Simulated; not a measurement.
# Co(0001) / 5 layers hBN / Co(0001) under bias, part 3 of 4

How much leaks through the barrier in Co(0001) / 5 layers hBN / Co(0001)?

unnamed code; plane-wave DFT, PBE+D3(BJ), PAW files, collinear spin; relaxation of a short slab with its lowest layers held (the session's first sound run).

So far. Step 2 (Relaxing the junction's middle): The largest force component on a free atom ends at 0.010 eV/Å, under the tolerance of 0.03, after 10 steps.

### 3. Current against voltage (continued)

Level of this step: plane-wave DFT, PBE, PAW files, collinear spin; density and current solved under bias between two reservoirs (Landauer), middle relaxed in a short slab, bulk layers laid on.

Table of open channels of the leads at 0 V, zone mean by energy, zero at the Fermi level:

| energy (eV) | channels left up | channels_left down | channels right up | channels_right down |
| --- | --- | --- | --- | --- |
| -0.288 | 0.531 | 1.23 | 0.531 | 1.23 |
| -0.252 | 0.531 | 1.26 | 0.531 | 1.26 |
| -0.216 | 0.573 | 1.27 | 0.531 | 1.27 |
| -0.180 | 0.594 | 1.27 | 0.594 | 1.27 |
| -0.144 | 0.562 | 1.29 | 0.562 | 1.29 |
| -0.108 | 0.583 | 1.28 | 0.583 | 1.28 |
| -0.072 | 0.583 | 1.23 | 0.583 | 1.23 |
| -0.036 | 0.583 | 1.30 | 0.583 | 1.30 |
| 0.000 | 0.583 | 1.26 | 0.583 | 1.26 |
| 0.036 | 0.583 | 1.32 | 0.583 | 1.32 |
| 0.072 | 0.573 | 1.27 | 0.573 | 1.27 |
| 0.108 | 0.573 | 1.31 | 0.573 | 1.31 |
| 0.144 | 0.562 | 1.31 | 0.562 | 1.31 |
| 0.180 | 0.542 | 1.24 | 0.542 | 1.24 |
| 0.216 | 0.562 | 1.24 | 0.562 | 1.24 |
| 0.252 | 0.604 | 1.24 | 0.604 | 1.24 |
| 0.288 | 0.604 | 1.20 | 0.604 | 1.20 |

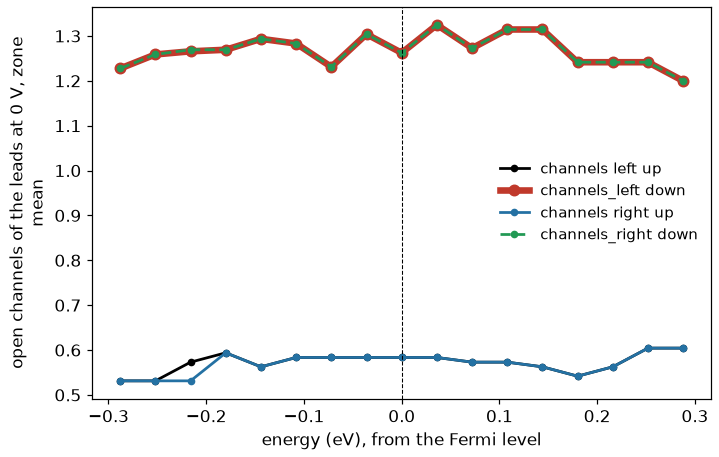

Open channels of the leads at 0 V, zone mean, plotted against energy.

Table of Hartree potential energy less that at 0 V, planar mean by z:

| z (Å) | 0.25 V (eV) | 0.5 V (eV) | 1 V (eV) |
| --- | --- | --- | --- |
| 0 | -0.00316 | -0.00593 | -0.0152 |
| 10 | 0.122 | 0.243 | 0.487 |
| 20 | 0.122 | 0.243 | 0.487 |
| 30 | 0.122 | 0.243 | 0.486 |
| 40 | -0.00379 | -0.00746 | -0.0140 |
| 50 | -0.128 | -0.256 | -0.512 |
| 60 | -0.128 | -0.255 | -0.510 |
| 70 | -0.128 | -0.256 | -0.510 |

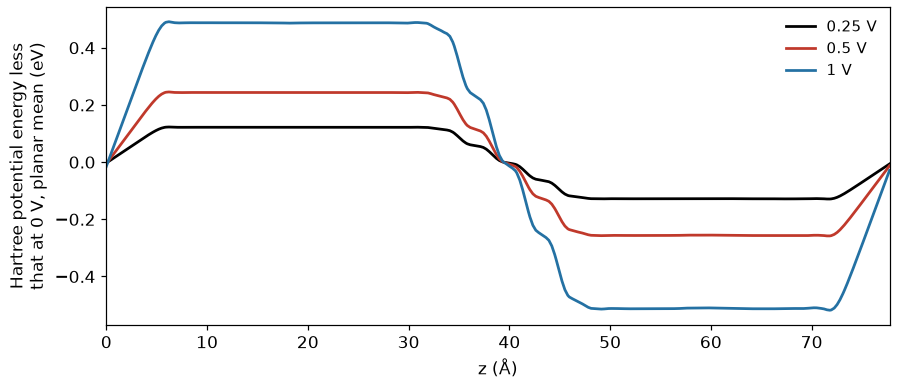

Hartree potential energy less that at 0 V, planar mean against z.

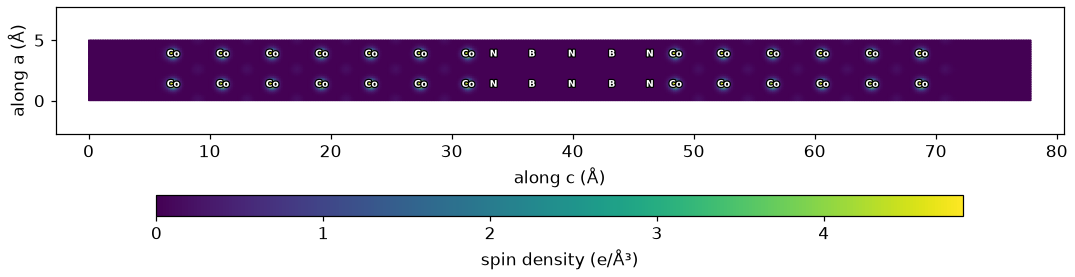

Spin density in the ca plane at fractional y = 1.000, with atoms of Co and N and B within 0.2 Å of it. The map starts off the cell's origin, so that atoms lie inside it.

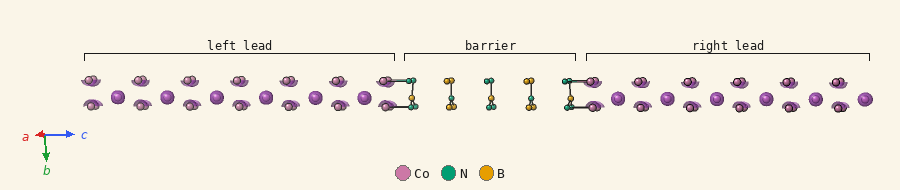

Surface of spin density = 0.45 e/Å³, which holds about 70 % of the integral of its size. Bonds to atoms that aren't drawn are left out.

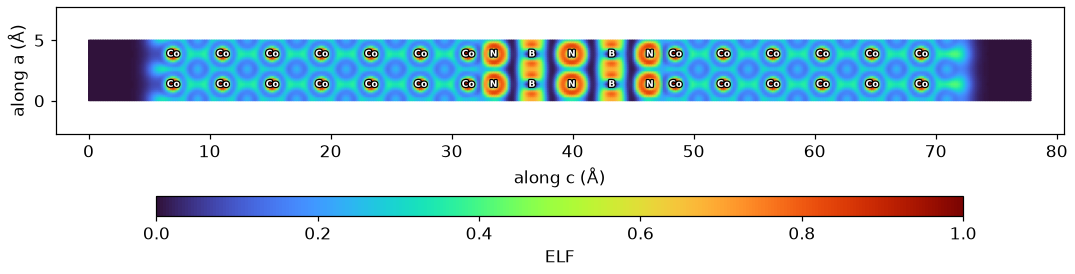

ELF in the ca plane at fractional y = 1.000, with atoms of Co and N and B within 0.2 Å of it. It is the smooth field of the valence electrons, not physical close to the nuclei. The map starts off the cell's origin, so that atoms lie inside it.

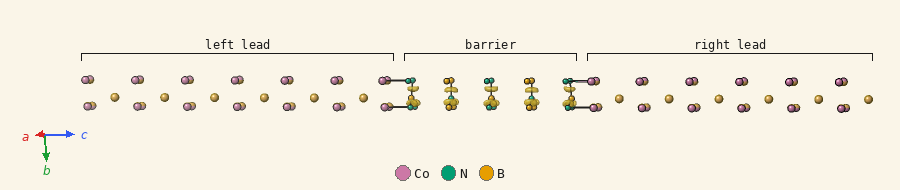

Surface of ELF = 0.85. Bonds to atoms that aren't drawn are left out.

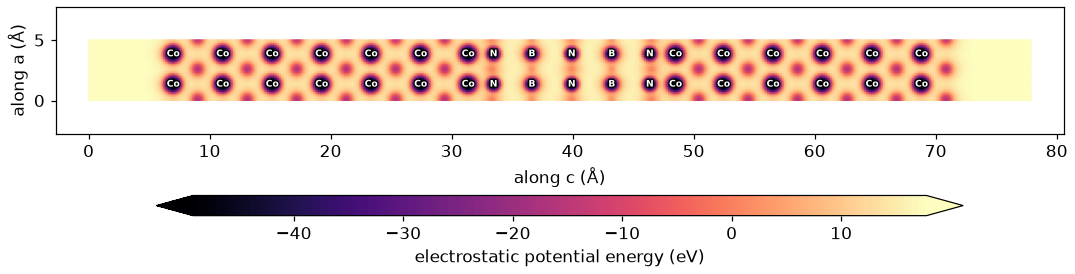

Electrostatic potential energy in the ca plane at fractional y = 1.000, with atoms of Co and N and B within 0.2 Å of it. With pseudopotentials it is smooth inside the atoms' cores, unlike the true potential. The map starts off the cell's origin, so that atoms lie inside it.

The biased cycles converged, and the potential of a lead differs from one period to the next by at most 22 meV, within some hundredths of an eV as wanted.

By hand: at 1 V the transmission averages 6.7e-7 per spin between −V/2 and V/2, so I ≈ G0 T V = 7.748×10⁻⁵ S × 6.7e-7 × 1 V = 5.2e-11 A, against 5.2e-11 A from the program's sum.

### 4. Differences of the sweep

This step: plane-wave DFT, PBE, PAW files, collinear spin; density and current solved under bias between two reservoirs (Landauer), differences of the sweep.

dI/dV by differences against bias:

| bias (V) | dI/dV by differences (G0 a cell) |
| --- | --- |
| 0.125 | 7.1e-7 |
| 0.375 | 6.7e-7 |
| 0.750 | 6.4e-7 |

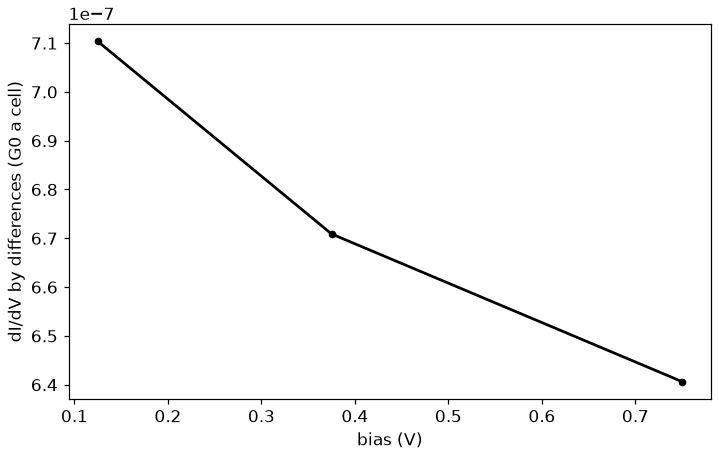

dI/dV by differences against bias.

Measured cost of this study's runs, whether or not they are used above (cutoff 420 eV), all on 4 threads of Arm Neoverse V1, shared host:

| run | level | formula | atoms | k-mesh | runs | wall time |
| --- | --- | --- | --- | --- | --- | --- |
| relaxation of atoms | PBE+D3(BJ), spin-polarised | Co8B5N5 | 18 | 12×12×1 | 1 | 8.3 min |
| SCF and current under bias | PBE, spin-polarised | Co5BN | 35 | 9×9×1 | 2 | 48 to 50 min each |

(Part 3 of 4 ends here.)

[Hosts, paths, dates, database ids (printed as entryN), source tags and the programs' standing remarks are cut or masked in the printed files.]
